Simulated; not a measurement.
# As (honeycomb bilayer): band gap by G0W0 on PBE, part 2 of 2

Wanted: the fundamental gap of As (honeycomb bilayer) with a many-body correction, and what it costs.

PBE, then G0W0 on it, plane waves, PAW. Known limits of the many-body steps: not at the basis limit; coarse mesh for a sheet; no spin-orbit coupling.

So far. Step 3 (The PBE band structure): The gap is indirect, with the least direct gap 0.80 eV higher.

**4. G0W0 on the 6×6×1 mesh**

Now the one-shot GW correction: screening in the RPA, then the self-energy of the levels asked for. This step takes PAW set soft_1 files.

This step: G0W0 on PBE, plane waves, PAW; PAW set soft_1.

The input, input.yaml:

```yaml
crystal:
  lattice:
    - [3.6140216397, 0.0, 0.0]
    - [-1.8070108198, 3.1298345498, 0.0]
    - [0.0, 0.0, 34.1]
  atoms:
    - { symbol: As, position: [0.3333333333, 0.6666666667, 0.4605382357] }
    - { symbol: As, position: [0.6666666667, 0.3333333333, 0.4201710898] }
    - { symbol: As, position: [0.3333333333, 0.6666666667, 0.5798289102] }
    - { symbol: As, position: [0.0, 0.0, 0.5393127321] }
  periodic: [true, true, false]
kpoints:
  mp_grid: { grid: [6, 6, 1] }
hamiltonian:
  xc: pbe
  pseudopotentials: { kind: paw, paw: { folder: soft_1 } }
scf:
  occupations: { method: fixed }
  convergence: { dr2_threshold: 1.0e-10 }
gw:
  n_empty_bands: 568
  ecut_chi: 75.0
  qp_bands: [v2, c2]
  qp_kpoints: band_edges
  screening: { model: contour_deformation }
```

Launch:

```
$ dft run input.yaml --threads 4 --pin off --max-ram 17510MiB --backend cpu --events-out ev --progress --plain --runs-dir out
```

Numbers of over 12 decimals in the logs are rounded to 6 here.

Output:

```text
[...]
Crystal: 4 atoms, lattice volume = 385.715 Å³
Basis set: ecut = 420 eV, 7433 PW (Γ)
Bands: 36, of which v1, the nominal top of the filled ones, is band 30 counted from 1 (29 counted from 0)
Symmetry: 6 space group operations
[...]
k-points: 7 of 36 (time reversal used)
[...]
SCF iter  14: F=-19424.468667 eV  HF=-19424.468667 eV  |F-HF|=1.09e-11  |Δ(HF+E_count)|=  4.73e-11  Δρ=3.34e-8  dr2=3.46e-11  ethr=1.00e-12  ⟨swp⟩=1.6  Hψ=587  notcnv=0
SCF 1 converged in 14 iterations: F = -19424.468667 eV  dr2 = 3.46e-11
[...]
G₀W₀ screening: q 1/7
[... further progress lines ...]
SCF converged after 14 iterations
Free energy (F): -19424.468667 eV
[...]
Internal energy: -19424.468667 eV  (E = F + TS)
E sigma→0 (E₀):  -19424.468667 eV
Fermi energy:    -4.734267 eV
[...]
--- Band table (eV; the first three rows and the last of 7) ---
  k-point 0: bands = [... 26 lower, -5.5657, -5.3575, -5.3575, -4.7912, -3.5974, -2.4814, -2.1147, -2.1147, ... 2 higher]
  k-point 1: bands = [... 26 lower, -6.3015, -6.2579, -5.9786, -4.7343, -3.1808, -2.8471, -1.5878 (-1.5878°), -1.2454 (-1.2454°), ... 2 higher]
  k-point 2: bands = [... 26 lower, -7.1474, -6.8303, -6.4706, -5.9409, -4.1155, -3.0224, -1.6309, -1.4100, ... 2 higher]
  k-point 6: bands = [... 26 lower, -8.1280, -7.5696, -7.3507, -6.7661, -3.6002, -3.2234, -1.4323, -0.5178, ... 2 higher]
  ° read free of the cell's end (the report's vacuum.weakly_bound_levels)
--- G₀W₀: contour deformation, 7 samples at zero and on the imaginary axis and 2 off it, 36 q-points, 568 empty bands' worth ---
  eigenvalues of the whole cell's RPA ε∞ on this k-mesh (on a slab, of 1 + 4πα/V) = 1.2226, 5.4533, 5.4533; static W/v taken at q = 0 is 0.376049
  gw.qp_kpoints: band_edges: 5 of 7 stored k-points solved, in 1 pass; an edge of the gap read off the rows below is read off those points alone
    valence top: of the k-points left out ik 4 came nearest to being solved in a further pass, in band 30 (counted from 1, as in the quasiparticle table): it holds the edge there only if its correction is more favourable than any solved in that band by at least 0.618 eV; those differ by 0.119 eV
    conduction bottom: of the k-points left out ik 5 came nearest to being solved in a further pass, in band 31 (counted from 1, as in the quasiparticle table): it holds the edge there only if its correction is more favourable than any solved in that band by at least 1.071 eV; those differ by 0.268 eV
    ik  band        ε_KS         Σx   Σc(E_QP)       V_xc       Z   E_QP_lin       E_QP  E_QP is
     0    29     -5.3575   -16.3153     0.9913   -14.9614  0.7369    -5.7246    -5.7201  root
     0    30     -4.7912   -13.7074     0.3883   -13.0147  0.7345    -5.0977    -5.0955  root
     0    31     -3.5974   -10.4591    -3.4081   -14.3243  0.7462    -3.1340    -3.1403  root
     0    32     -2.4814   -10.5244    -3.6268   -14.5509  0.7340    -2.0746    -2.0818  root
     1    29     -5.9786   -16.1722     1.1958   -14.5868  0.7300    -6.3719    -6.3681  root
     1    30     -4.7343   -14.8345     0.6397   -13.8628  0.7314    -5.0690    -5.0663  root
     1    31     -3.1808    -9.4921    -3.4603   -13.3031  0.7342    -2.8269    -2.8303  root
     1    32     -2.8471    -9.1753    -3.4417   -12.9354  0.7359    -2.5253    -2.5288  root
     2    29     -6.4706   -15.1005     1.4930   -13.1832  0.7049    -6.9036    -6.8950  root
     2    30     -5.9409   -15.2108     1.2774   -13.5278  0.7166    -6.3519    -6.3465  root
     2    31     -4.1155    -8.7787    -3.1418   -12.1690  0.7452    -3.8655    -3.8670  root
     2    32     -3.0224    -8.7369    -3.5334   -12.5407  0.7383    -2.7496    -2.7520  root
     3    29     -7.1476   -15.1391     1.7638   -12.9271  0.6991    -7.6036    -7.5958  root
     3    30     -6.6194   -15.1520     1.5080   -13.2207  0.7088    -7.0498    -7.0428  root
     3    31     -3.7179    -8.8743    -3.3391   -12.4809  0.7416    -3.4495    -3.4504  root
     3    32     -3.4609    -8.4148    -3.4165   -12.0654  0.7457    -3.2237    -3.2268  root
     6    29     -7.3507   -15.6160     2.0201   -13.1415  0.6878    -7.8130    -7.8051  root
     6    30     -6.7661   -15.8219     1.6953   -13.7062  0.7078    -7.1937    -7.1865  root
     6    31     -3.6002    -7.8323    -3.2814   -11.3033  0.7357    -3.4117    -3.4107  root
     6    32     -3.2234    -8.1447    -3.3963   -11.7877  0.7369    -2.9755    -2.9768  root
```

Run time: 12 min. Hardware: 4 threads of Arm Neoverse V1, shared host; peak memory 7 GiB.

Numbers from this step:

```yaml
bands_summed: 598
plane_waves_in_the_screening_matrix: 607
q_points_in_the_mesh: 36
g0w0_gap_on_the_mesh: 1.199 eV
k_of_the_valence_top: 0, 0.1667, 0
k_of_the_conduction_bottom: 0, 0.3333, 0
starting_gap_on_the_mesh: 0.6188 eV
z_at_the_valence_top: 0.7314
z_at_the_conduction_bottom: 0.7452
least_direct_g0w0_gap_on_the_computed_points: 1.955 eV
```

The gap on the mesh goes from 0.62 eV to 1.20 eV, a correction of +0.58 eV. Between the two edge states, bare exchange in place of the xc potential would open the gap by 4.36 eV, and correlation takes back 3.78 eV. The start differs from the 0.39 eV found before because this mesh misses an edge.

Limits: finite bands, cutoff and mesh; coarse mesh for a sheet; no spin-orbit coupling. v1 is the top filled band, c1 the lowest empty one. The levels before and after the correction (eV, zero at the valence-band top of each column):

|  | conduction bottom | valence top |
| --- | --- | --- |
| Kohn-Sham | 0.62 | 0.00 |
| G0W0 | 1.20 | 0.00 |

|  | level | occupation | energy (eV) |
| --- | --- | --- | --- |
| Kohn-Sham | (0 0.167 0) v2 | 2 | -1.244 |
| Kohn-Sham | (0 0.167 0) v1 | 2 | 0.000 |
| Kohn-Sham | (0 0.167 0) c1 | 0 | 1.553 |
| Kohn-Sham | (0 0.167 0) c2 | 0 | 1.887 |
| Kohn-Sham | (0 0.333 0) v2 | 2 | -1.736 |
| Kohn-Sham | (0 0.333 0) v1 | 2 | -1.207 |
| Kohn-Sham | (0 0.333 0) c1 | 0 | 0.619 |
| Kohn-Sham | (0 0.333 0) c2 | 0 | 1.712 |
| G0W0 | (0 0.167 0) v2 | 2 | -1.302 |
| G0W0 | (0 0.167 0) v1 | 2 | 0.000 |
| G0W0 | (0 0.167 0) c1 | 0 | 2.236 |
| G0W0 | (0 0.167 0) c2 | 0 | 2.537 |
| G0W0 | (0 0.333 0) v2 | 2 | -1.829 |
| G0W0 | (0 0.333 0) v1 | 2 | -1.280 |
| G0W0 | (0 0.333 0) c1 | 0 | 1.199 |
| G0W0 | (0 0.333 0) c2 | 0 | 2.314 |

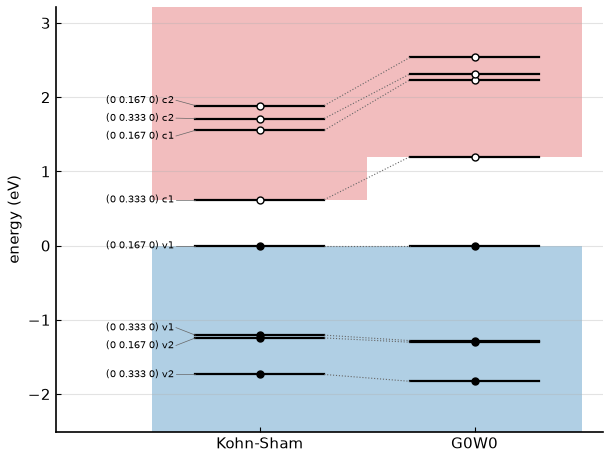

Levels before and after the correction. Shaded: valence and conduction bands. Filled marks are occupied levels, open marks empty ones.

The parts of the quasiparticle energy at the two band edges (eV; QP = start + Σx + Σc − Vxc):

| run | edge | start | Σx | Σc | Vxc | Z | QP |
| --- | --- | --- | --- | --- | --- | --- | --- |
| G0W0 | valence top | -4.73 | -14.83 | 0.64 | -13.86 | 0.73 | -5.07 |
| G0W0 | conduction bottom | -4.12 | -8.78 | -3.14 | -12.17 | 0.75 | -3.87 |

**5. What spin-orbit coupling does to the gap**

The many-body steps leave out spin-orbit coupling, so its effect is taken from a two-component run, with twice the bands.

This step: DFT, PBE with spin-orbit coupling, plane waves, PAW; PAW set soft_1.

The input, input.yaml:

```yaml
crystal:
  lattice:
    - [3.6140216397, 0.0, 0.0]
    - [-1.8070108198, 3.1298345498, 0.0]
    - [0.0, 0.0, 34.1]
  atoms:
    - { symbol: As, position: [0.3333333333, 0.6666666667, 0.4605382357] }
    - { symbol: As, position: [0.6666666667, 0.3333333333, 0.4201710898] }
    - { symbol: As, position: [0.3333333333, 0.6666666667, 0.5798289102] }
    - { symbol: As, position: [0.0, 0.0, 0.5393127321] }
  periodic: [true, true, false]
kpoints:
  mp_grid: { grid: [6, 6, 1] }
  band_path:
    path:
      - [0.0, 0.0, 0.0]
      - [0.5, 0.0, 0.0]
      - [0.3333333333, 0.3333333333, 0.0]
      - [0.0666666667, 0.0666666667, 0.0]
      - [0.35, 0.0, 0.0]
    npoints: 1
hamiltonian:
  xc: pbe
  pseudopotentials: { kind: paw_fr, paw: { folder: soft_1 } }
scf:
  occupations: { method: fermi_dirac, width: 0.02 }
  n_extra_bands: 10
magnetization:
  noncollinear: true
  spin_orbit: true
output:
  eigenvalues: true
  forces: true
  stress: true
```

Output:

```text
[...]
non-collinear run that drives no moment, with spin-orbit: no starting moment large enough to seed its density (crystal.atoms[].spin), no starting occupations that ask for one, no magnetisation constraint and no magnetic field, so the semilocal B_xc is pinned to zero
Crystal: 4 atoms, lattice volume = 385.715 Å³
Basis set: ecut = 420 eV, 7433 PW (Γ), exchange–correlation on 50×50×480 points (8 copies of the dense FFT grid, shifted against one another)
Bands: 70, of which v1, the nominal top of the filled ones, is band 60 counted from 1 (59 counted from 0)
Symmetry: 6 space group operations + 6 with time reversal
[...]
k-points: 7 of 36 (time reversal used)
Projection manifold: j_resolved (fully-relativistic pseudo-atomic orbitals)
[...]
SCF iter   1: F=—  HF=-19425.047877 eV  |F-HF|=—  |Δ(HF+E_count)|=         —  Δρ=1.32e-2  dr2=5.42e-1  dr2_m=0.00e0 (ungated)  ethr=9.00e-4  |M|=0.00e0 ∫|m|=0.00e0 μB  |m|>n=0.0e0 m-floor=0.0e0 τ_xc=0.0e0  β_m=0.30  ⟨swp⟩=2.0  Hψ=3159  notcnv=0
[...]
spin=Noncollinear: Resta preconditioning applied to the charge; magnetization (m_x, m_y, m_z) channels mix plain (no charge-response kernel on spin).
SCF iter   2: F=—  HF=-19425.006845 eV  |F-HF|=—  |Δ(HF+E_count)|=   4.10e-2  Δρ=9.51e-3  dr2=2.78e-1  dr2_m=0.00e0 (ungated)  ethr=9.00e-4  |M|=0.00e0 ∫|m|=0.00e0 μB  |m|>n=0.0e0 m-floor=0.0e0 τ_xc=0.0e0  β_m=0.62  ⟨swp⟩=2.6  Hψ=658  notcnv=0
[...]
SCF iter  10: F=-19424.975477 eV  HF=-19424.975477 eV  |F-HF|=5.32e-9  |Δ(HF+E_count)|=   2.26e-7  Δρ=1.46e-6  dr2=1.06e-8  dr2_m=0.00e0 (ungated)  ethr=1.67e-10  |M|=0.00e0 ∫|m|=0.00e0 μB  |m|>n=0.0e0 m-floor=0.0e0 τ_xc=0.0e0  ⟨swp⟩=16.3  Hψ=2883  notcnv=0
SCF 1 converged in 10 iterations: F = -19424.975477 eV  dr2 = 1.06e-8
[...]
SCF converged after 10 iterations
Magnetization: |M| = 0.0000 μB,  M = (+0.0000, +0.0000, +0.0000) μB
Absolute magnetization: 0.0000 μB (∫|m|)
  site 0: m = (+0.0000, +0.0000, +0.0000) μB, |m| = 0.0000 μB  (R = 1.03 Å)
  site 1: m = (+0.0000, +0.0000, +0.0000) μB, |m| = 0.0000 μB  (R = 1.03 Å)
  site 2: m = (+0.0000, +0.0000, +0.0000) μB, |m| = 0.0000 μB  (R = 1.03 Å)
  site 3: m = (+0.0000, +0.0000, +0.0000) μB, |m| = 0.0000 μB  (R = 1.03 Å)
Free energy (F): -19424.975477 eV
[...]
Internal energy: -19424.975477 eV  (E = F + TS)
E sigma→0 (E₀):  -19424.975477 eV
Entropy (-TS):   -0.000000 eV (-0.000 meV/atom)
Fermi energy:    -4.421503 eV
[...]
--- Forces (eV/Å), atoms counted from 1 ---
  atom   1  As     0.00000000    -0.00000000    -0.07295389
  atom   2  As     0.00000000     0.00000000    -0.10051580
  atom   3  As     0.00000000     0.00000000     0.09609869
  atom   4  As     0.00000000    -0.00000000     0.07737857
  max |Σ_I F_I| component: 7.57e-6 eV/Å
--- 2D stress c σ (N/m, compression-positive) ---
        1.715639       0.000000       0.000000
        0.000000       1.715639       0.000000
        0.000000       0.000000       0.000000
  P = ½ c Tr σ = 1.7156 N/m
--- Band table (eV; the first three rows and the last of 7) ---
  k-point 0: bands = [... 56 lower, -5.2322, -5.2322, -4.7655, -4.7655, -3.6044, -3.6044, -2.5043, -2.5043, ... 6 higher]
  k-point 1: bands = [... 56 lower, -5.9782, -5.9772, -4.7346, -4.7244, -3.1865, -3.1860, -2.8523, -2.8490, ... 6 higher]
  k-point 2: bands = [... 56 lower, -6.4662, -6.4490, -5.9437, -5.9239, -4.1156, -4.1137, -3.0248, -3.0227, ... 6 higher]
  k-point 6: bands = [... 56 lower, -7.3881, -7.3122, -6.7681, -6.7644, -3.6044, -3.5974, -3.2335, -3.2115, ... 6 higher]
  ° read free of the cell's end (the report's vacuum.weakly_bound_levels)
```

It took 31 s on 4 threads; peak memory 2.1 GiB.

Numbers from this step:

```
gap                             : 0.3670 eV
valence top at                  : k = (0.067, 0.067, 0.000)
conduction bottom at            : k = (0.350, 0.000, 0.000)
least direct gap                : 1.161 eV
cell height                     : 34.10 Å
thickness between outer atoms   : 5.444 Å
ionisation potential (top face) : 4.410 eV
electron affinity (top face)    : 4.043 eV
```

The gap stands −0.02 eV against PBE.

With spin-orbit coupling the PBE gap goes from 0.390 eV to 0.367 eV, a change of −0.023 eV, read at the same corners and edge points and on the mesh. Added to the G0W0 gap, 1.199 eV, it gives 1.176 eV.

**6. Outcome**

- PBE gap: 0.39 eV, indirect
- G0W0 gap on the mesh: 1.20 eV, from k = (0.000, 0.167, 0.000) to k = (0.000, 0.333, 0.000)
- with the spin-orbit change: 1.18 eV
- GW settings: 6×6×1 mesh, 568 empty bands, screening to 75 eV, PAW set soft_1 files
- known limits: not at the basis limit; coarse mesh for a sheet

**Reading.** The starting gap on the GW mesh lies 0.23 eV above that of the first step, which used other files or more points, so the gap over the zone is lower by roughly that much. The correction moves the gap on the mesh from 0.62 eV to 1.20 eV (+0.58 eV): the valence edge shifts by −0.33 eV and the conduction edge by +0.25 eV on the run's own scale; in a sheet such absolute shifts are far from their band limit. Z is 0.73 and 0.75 at the edges, as usual for well-defined quasiparticles. The GW step took 12 min, about 91 times the 7.6 s of the PBE step. The run is at finite bands, cutoff and mesh; with a second rung (259 bands and 41 eV gave 1.08 eV, 598 bands and 75 eV 1.20 eV), a line in one over the bands estimates the limit at 1.29 eV on this mesh. The mesh in the plane is coarse for a sheet; gap and any exciton binding can still move on denser ones.

[Paths, hosts, dates, memory and timing lines, banners, echoed tables and standing remarks are left out of the program output.]

[Logs are printed without paths, hosts, clocks, repeated set-up lines and the standing remarks that a program may print on its own settings, such as how far it seeks lower states.]

[Runs of the session that timed out or met a known fault of the program may be left out.]

[Cells called generated may have been cut or substituted from an entry of the Crystallography Open Database or the Materials Project.]

[Hosts, paths, dates, database ids (printed as entryN), source tags and the programs' standing remarks are cut or masked in the printed files.]
